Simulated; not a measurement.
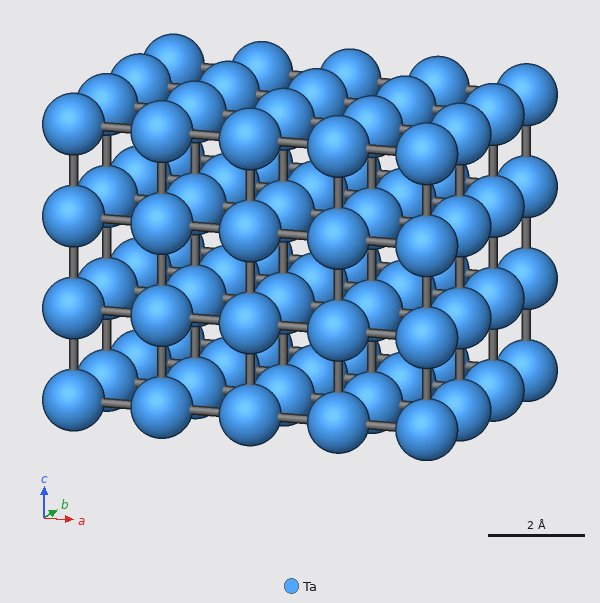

**Figure 1.** The input geometry (ball-and-stick view of the cell of the calculation, repeated 4 × 3 × 3, seen slightly off an axis). An atom can appear more than once, as a periodic image. Near neighbours in the periodic cell (some may lie outside the picture): Ta has 6 Ta at 1.98 Å.

## Single-point calculation, with input and output: Ta

System: Ta (Pm-3m, 1 atom in the cell).
Method: DFT, LDA, all-electron datasets made for the crystal, Ueff = 2 eV on Ta d.

## Input
```yaml
crystal:
  lattice:
    - [1.9768198352, 0.0, 0.0]
    - [0.0, 1.9768198352, 0.0]
    - [0.0, 0.0, 1.9768198352]
  atoms:
    - { symbol: Ta, position: [0.0, 0.0, 0.0] }
kpoints:
  mp_grid: { grid: [14, 14, 14] }
scf:
  occupations: { method: fermi_dirac, width: 0.05 }
  mixing: { preconditioner: kerker_dos }
hamiltonian:
  xc: lda
  pseudopotentials: { kind: all_electron, datasets: crystal }
  hubbard: { sites: [{ species: Ta, l: d, u_eff: 2.0 }], double_counting: fll }
output:
  forces: true
  stress: true
  eigenvalues: true
accuracy: low
```

Run on 1 thread of Arm Neoverse V1, 112 GiB of memory available, shared host.

Launch command:
```bash
dft run input.yaml --threads 1 --pin off --max-ram 2048MiB --backend cpu --events-out ev --progress --plain --runs-dir out
```

## Output
```
Error: hamiltonian.pseudopotentials.datasets: crystal, beside a feature not held to (accuracy, as the run sets its own cutoffs) — the datasets of this kind: all_electron run are made for its crystal, and no such run has been held to what stands beside, or a reason given rules it out; change each as told or leave it out, or set another kind (and leave the keys of all_electron out)
```

## What the run reported

```tsv
quantity	value
outcome	refused by the program
space group (tolerance 0.01 Å)	Pm-3m (221)
```

## Diagnosis

Settings chosen away from the usual ones: scf.mixing.preconditioner = "kerker_dos", accuracy = "low", hamiltonian.hubbard = {"sites": [{"species": "Ta", "l": "d", "u_eff": 2.0}], "double_counting": "fll"}. The program refused the input: “hamiltonian.pseudopotentials.datasets: crystal, beside a feature not held to (accuracy, as the run sets its own cutoffs) — the datasets of this kind: all_electron run are made for its crystal, and no such run has been held to what stands beside, or a reason given rules it out …” The input asks for low accuracy.

The run behind this lasted 0.04 s of wall time on one thread of Arm Neoverse V1. The machine was shared, and the program was a development build.
